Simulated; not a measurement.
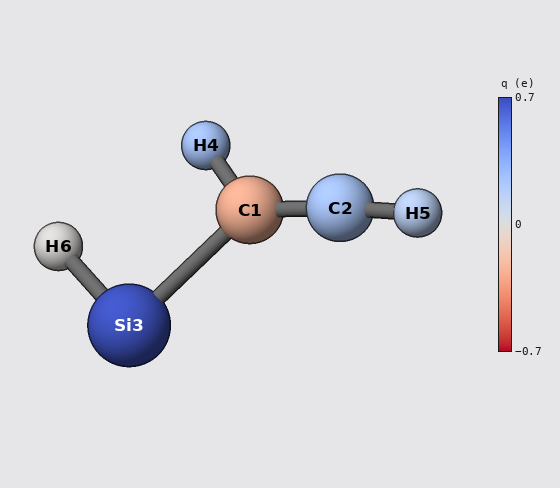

Atoms are coloured by their Mulliken charges. State: charge +1, singlet. The geometry was computed by an optimisation with PBE-D4/def2-SVP. No frequency run is at hand to confirm it as a minimum. Properties computed with RKS PBE-D4/def2-SVP.

List the Mulliken charges.

```
atom  value (e)
  C1      −0.25
  C2       0.22
 Si3       0.66
  H4       0.23
  H5       0.15
  H6      −0.01
```

Mulliken values depend strongly on the basis set and can even reverse the polarity of a bond.

The run behind this (6 atoms in its input) needed 10 s (wall time) on 2 threads of Intel Xeon Platinum 8259CL. The host was shared, and the program was a development build.
